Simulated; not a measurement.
# TaN/SiC/MgB₂, plane by plane

A film of SiC between TaN and MgB₂, with empty space beyond the electrodes. The picture shows the structure after relaxing the atoms with PBE.

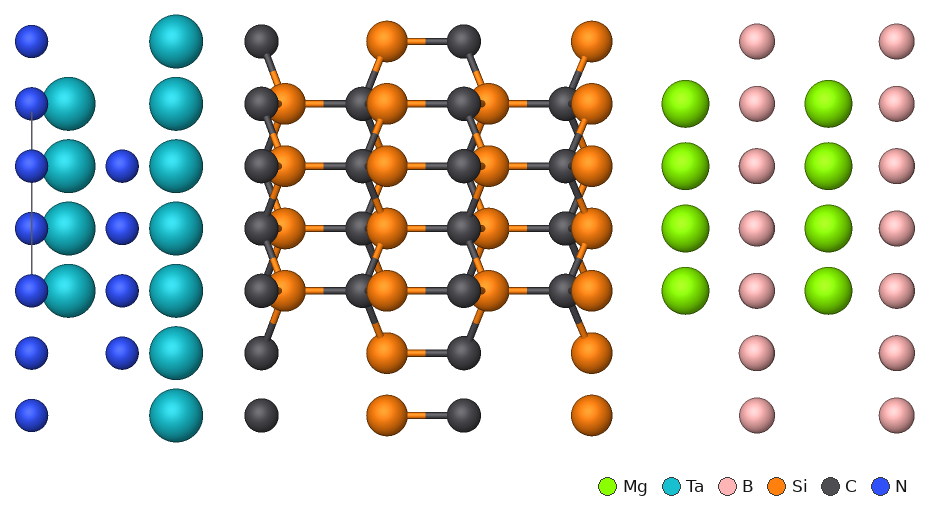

SiC has the wurtzite structure here. Left to right the picture shows four planes of TaN, eight planes that each hold Si or C, and four planes of MgB₂. From its first to its last plane the SiC film measures 8.23 Å. Next to it the electrodes' nearest planes stand 2.13 Å away on the left and 2.34 Å on the right. To share one net in the plane, the materials are stretched (+) or compressed (−) along the interface: TaN by −0.6 %, SiC by +0.6 % and MgB₂ by +1.2 %.

```
plane  atoms  distance to the next (Å)
    1    1 N                      0.92
    2   1 Ta                      1.34
    3    1 N                      1.35
    4   1 Ta                      2.13
    5    1 C                      0.59
    6   1 Si                      1.93
    7    1 C                      0.61
    8   1 Si                      1.92
    9    1 C                      0.62
   10   1 Si                      1.92
   11    1 C                      0.65
   12   1 Si                      2.34
   13   1 Mg                      1.78
   14    2 B                      1.79
   15   1 Mg                      1.70
   16    2 B
```

Measured cost: 25 s on 4 threads of Arm Neoverse V2, shared host (relaxation of atoms, PBE, MgTaSi2B2C2N, 18 atoms, k-mesh 8×8×1, cutoff 420 eV).
